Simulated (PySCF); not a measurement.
## Electronic structure of C₅H₇F₂NOSi in real space

Input file:

```
{"job": {"kind": "nmr", "xc": "PBE0", "basis": "pcSseg-1"}, "charge": 0, "multiplicity": 1}
N     -0.199887     3.253805     1.123794
C     -0.071291     2.400081     0.349610
Si     0.144957     1.040413    -0.895565
C     -1.327062    -0.132212    -0.883522
C     -1.293373    -1.046973     0.335809
F     -1.591017    -0.293251     1.444534
O     -0.092334    -1.702663     0.518913
C      1.017351    -0.912120     0.897298
C      1.544766    -0.079513    -0.270168
F      2.647915     0.633723     0.146668
H      0.391380     1.680068    -2.214537
H     -1.259119    -0.755480    -1.790798
H     -2.288840     0.401170    -0.923421
H     -2.052667    -1.842323     0.260896
H      0.763212    -0.255391     1.745976
H      1.796563    -1.610311     1.235159
H      1.850520    -0.766930    -1.081166
```

Launched as:

```sh
OMP_NUM_THREADS=1 python probes_run.py task.json out
```

Geometry: PBE0-D3(BJ)/def2-SVP.

Theory: PBE0/pcSseg-1, SCF density, gas phase, non-relativistic in PySCF 2.14.0.

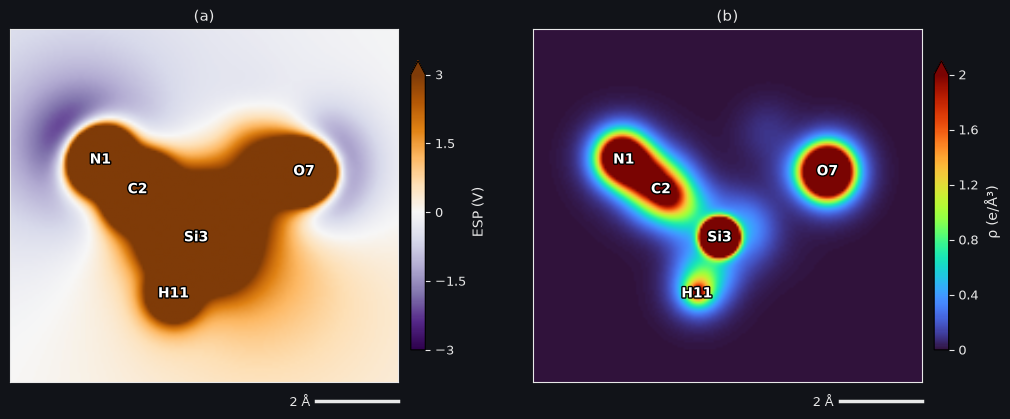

Figure 1. (a) molecular electrostatic potential; (b) total electron density on the plane of atoms C2, Si3 and H11.

Q: Describe what can be read from this map.

A: Atoms in the plane: N, C, Si, O and H.
C–N (1.16 Å): the density is about 3.5 e/Å³ at the midpoint.
C–Si (1.86 Å): the density is about 0.9 e/Å³ at the midpoint.
In this plane, outside the dense part of the molecule, the potential is most negative (−2.1 V) near N1.

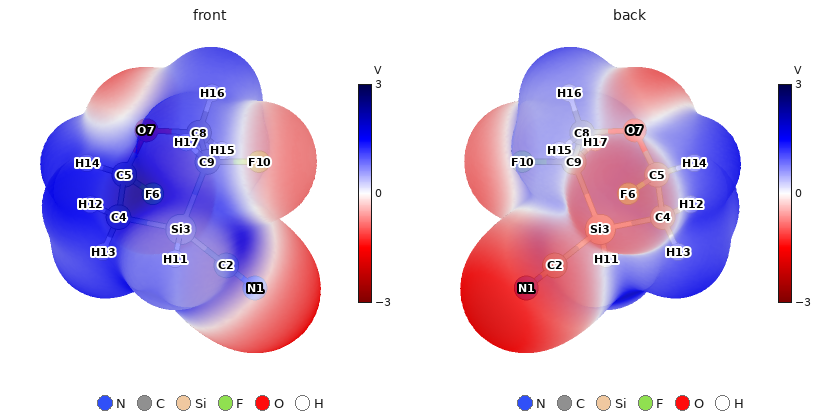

Figure 2. The molecular electrostatic potential painted on the density surface at 0.002 e/bohr³, seen from the front and from behind; red is negative and blue positive.

Q: Where is the surface potential most negative and most positive?

A: The most negative region (about −1.8 V) lies over N1, the most positive (about +2.1 V) over Si3. N1 is a likely acceptor of a hydrogen bond.

Q: How polar is the molecule by this calculation?

A: Its dipole moment is 5.13 D.

Timing: the PBE0/pcSseg-1 NMR shielding run behind this (17 atoms in its input) took 87 s on one thread of Arm Neoverse N1, with a peak memory of 0.98 GiB. The host was shared with other jobs.
